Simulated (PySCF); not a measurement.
## NMR shielding calculation, with input and output: CH₅F₂N

CH₅F₂N, SMILES C=N.F.F, computed with GIAO PBE0/pcSseg-2 NMR shielding, non-relativistic, gas phase (PySCF 2.14.0).

The geometry comes from this level: PBE0-D3(BJ)/def2-SVPD. Figures and captions count atoms from 1; the log counts them from 0 in places.

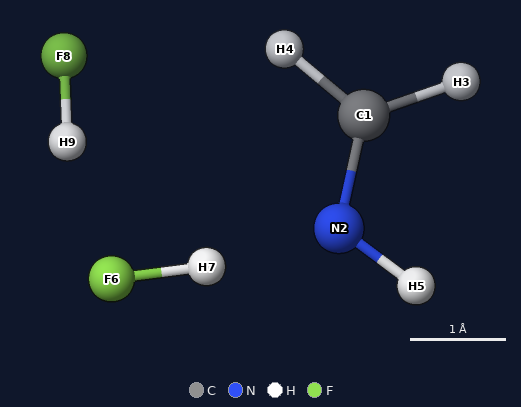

*The structure as given in the input (ball-and-stick view, seen at a tilt; atoms are numbered from 1 in the order of the input).*

Bond lengths as drawn: C–H 1.10 Å, C–N 1.27 Å, F–H 0.95 to 1.01 Å and H–N 1.02 Å.

### Input
```
{"job": {"kind": "nmr", "xc": "PBE0", "basis": "pcSseg-2"}, "charge": 0, "multiplicity": 1, "parts": [{"atoms": "0-4", "charge": 0, "multiplicity": 1}, {"atoms": "5-6", "charge": 0, "multiplicity": 1}, {"atoms": "7-8", "charge": 0, "multiplicity": 1}]}
C     -0.432322     0.073155    -0.365685
N      0.145754    -0.348165     0.680432
H     -0.447405    -0.496200    -1.304855
H     -0.938287     1.046524    -0.327833
H      0.597657    -1.256964     0.588307
F      0.018330     1.134800     2.653191
H      0.121185     0.467941     1.897794
F     -1.369701     2.684987     1.261859
H     -0.864633     2.201394     1.903481
```

The first line tells a small driver script what to run in PySCF; the rest is the geometry in Å.

Hardware: 1 CPU thread, shared host.

Launched with:
```bash
OMP_NUM_THREADS=1 python <driver script> task.json out
```

### The program's output
```
coarse grid: 7424 points
cycle   1  E = -295.2996816273  dE =  3.302e-02  |g| = 7.283e-01  |ddm| = 1.700e+00
cycle   2  E = -295.2303803492  dE =  6.930e-02  |g| = 1.035e+00  |ddm| = 7.741e-01
cycle   3  E = -295.3833608290  dE = -1.530e-01  |g| = 4.272e-02  |ddm| = 4.430e-01
cycle   4  E = -295.3835021491  dE = -1.413e-04  |g| = 3.360e-02  |ddm| = 3.631e-02
cycle   5  E = -295.3837287204  dE = -2.266e-04  |g| = 1.033e-02  |ddm| = 1.948e-02
cycle   6  E = -295.3837478026  dE = -1.908e-05  |g| = 3.053e-03  |ddm| = 5.672e-03
cycle   7  E = -295.3837495052  dE = -1.703e-06  |g| = 6.527e-04  |ddm| = 1.615e-03
final grid: 72272 points
cycle   8  E = -295.3789698679  dE = -1.098e-04  |g| = 7.085e-03  |ddm| = 2.420e-02
cycle   9  E = -295.3789627504  dE =  7.117e-06  |g| = 9.578e-03  |ddm| = 7.430e-03
cycle  10  E = -295.3789783131  dE = -1.556e-05  |g| = 1.525e-03  |ddm| = 4.416e-03
cycle  11  E = -295.3789787581  dE = -4.451e-07  |g| = 4.958e-04  |ddm| = 9.041e-04
cycle  12  E = -295.3789788032  dE = -4.505e-08  |g| = 1.733e-04  |ddm| = 2.638e-04
cycle  13  E = -295.3789788081  dE = -4.953e-09  |g| = 2.773e-05  |ddm| = 8.622e-05
cycle  14  E = -295.3789788083  dE = -1.302e-10  |g| = 6.691e-06  |ddm| = 1.386e-05
converged SCF energy = -295.3789788083

GIAO shielding tensors (ppm)
atom      isotropic    diamagn.    paramagn.     s11        s22        s33       span
  0 C       -0.494     252.060    -252.554   -109.553    -32.887    140.958    250.511
  1 N      -64.811     319.939    -384.750   -331.469    -95.806    232.843    564.311
  2 H       23.302      30.209      -6.907     21.084     22.830     25.993      4.909
  3 H       22.572      29.710      -7.138     20.327     20.812     26.578      6.251
  4 H       21.298      31.392     -10.094     16.232     23.079     24.584      8.352
  5 F      356.026     471.328    -115.301    297.681    334.898    435.499    137.817
  6 H       16.075      20.829      -4.754     -0.487      7.103     41.609     42.097
  7 F      402.950     468.105     -65.155    358.459    372.527    477.866    119.407
  8 H       22.663      26.829      -4.165      8.528     11.465     47.997     39.469

== part 1 alone, relaxed ==
coarse grid: 4008 points
cycle   1  E = -94.5248427311  dE =  6.748e-02  |g| = 3.149e-01  |ddm| = 1.390e+00
cycle   2  E = -94.4829605286  dE =  4.188e-02  |g| = 5.410e-01  |ddm| = 6.521e-01
cycle   3  E = -94.5483157051  dE = -6.536e-02  |g| = 5.830e-02  |ddm| = 3.866e-01
cycle   4  E = -94.5490405925  dE = -7.249e-04  |g| = 2.114e-02  |ddm| = 4.521e-02
cycle   5  E = -94.5491443358  dE = -1.037e-04  |g| = 2.503e-03  |ddm| = 1.344e-02
cycle   6  E = -94.5491455641  dE = -1.228e-06  |g| = 4.230e-04  |ddm| = 1.606e-03
final grid: 38320 points
cycle   7  E = -94.5510272511  dE = -2.703e-05  |g| = 4.765e-03  |ddm| = 1.407e-02
cycle   8  E = -94.5510251842  dE =  2.067e-06  |g| = 5.750e-03  |ddm| = 6.842e-03
cycle   9  E = -94.5510322142  dE = -7.030e-06  |g| = 1.244e-03  |ddm| = 4.026e-03
cycle  10  E = -94.5510325559  dE = -3.417e-07  |g| = 2.172e-04  |ddm| = 7.083e-04
cycle  11  E = -94.5510325660  dE = -1.015e-08  |g| = 2.473e-05  |ddm| = 1.100e-04
cycle  12  E = -94.5510325662  dE = -1.167e-10  |g| = 3.661e-06  |ddm| = 1.762e-05
converged SCF energy = -94.5510325662

GIAO shielding tensors (ppm)
atom      isotropic    diamagn.    paramagn.     s11        s22        s33       span
  0 C        9.346     250.321    -240.975   -110.242      9.178    129.102    239.344
  1 N     -129.112     315.856    -444.968   -498.622   -134.797    246.082    744.704
  2 H       23.139      30.278      -7.139     20.324     22.528     26.564      6.240
  3 H       23.381      29.516      -6.136     21.649     23.348     25.145      3.496
  4 H       20.275      31.521     -11.246     10.027     25.351     25.448     15.421

== part 2 alone, relaxed ==
coarse grid: 1712 points
cycle   1  E = -100.3581329851  dE = -3.814e-02  |g| = 4.992e-01  |ddm| = 6.681e-01
cycle   2  E = -100.3253607421  dE =  3.277e-02  |g| = 7.165e-01  |ddm| = 4.654e-01
cycle   3  E = -100.3977052068  dE = -7.234e-02  |g| = 2.269e-02  |ddm| = 2.548e-01
cycle   4  E = -100.3977745774  dE = -6.937e-05  |g| = 4.241e-03  |ddm| = 9.336e-03
cycle   5  E = -100.3977763919  dE = -1.814e-06  |g| = 2.701e-04  |ddm| = 1.312e-03
final grid: 16976 points
cycle   6  E = -100.3941209324  dE = -2.791e-05  |g| = 3.747e-03  |ddm| = 7.971e-03
cycle   7  E = -100.3941196008  dE =  1.332e-06  |g| = 4.814e-03  |ddm| = 2.654e-03
cycle   8  E = -100.3941226984  dE = -3.098e-06  |g| = 1.826e-04  |ddm| = 1.593e-03
cycle   9  E = -100.3941227023  dE = -3.939e-09  |g| = 1.528e-05  |ddm| = 6.188e-05
cycle  10  E = -100.3941227024  dE = -2.879e-11  |g| = 2.944e-06  |ddm| = 6.411e-06
converged SCF energy = -100.3941227024

GIAO shielding tensors (ppm)
atom      isotropic    diamagn.    paramagn.     s11        s22        s33       span
  0 F      410.885     463.822     -52.937    375.521    375.521    481.614    106.093
  1 H       29.189      29.665      -0.476     21.753     21.753     44.061     22.309
```

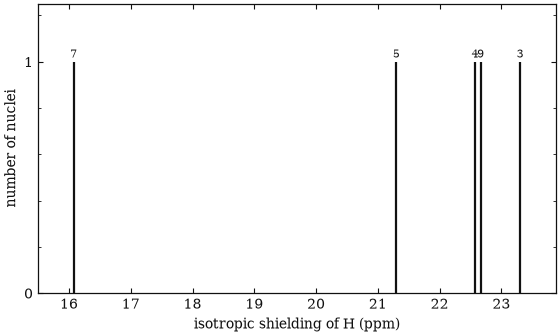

*Isotropic shieldings of the hydrogen nuclei in this fixed geometry, labelled by atom number; shielding grows to the right, so chemical shift grows to the left.*

The least shielded is H7 (16.1 ppm), the most shielded H3 (23.3 ppm).

### Summary

- outcome: converged
- total energy: −295.378979 hartree
- HOMO: −9.52 eV
- LUMO: −1.87 eV
- dipole moment: 5.73 D
- isotropic shielding, C: −0.5 ppm
- isotropic shielding, N: −64.8 ppm
- isotropic shielding, H: 16.1 to 23.3 ppm
- isotropic shielding, F: 356.0 to 403.0 ppm
- wall time: 26 s
- peak memory: 0.74 GiB

Hardware: one thread of Arm Neoverse V1. The machine was shared with other jobs.
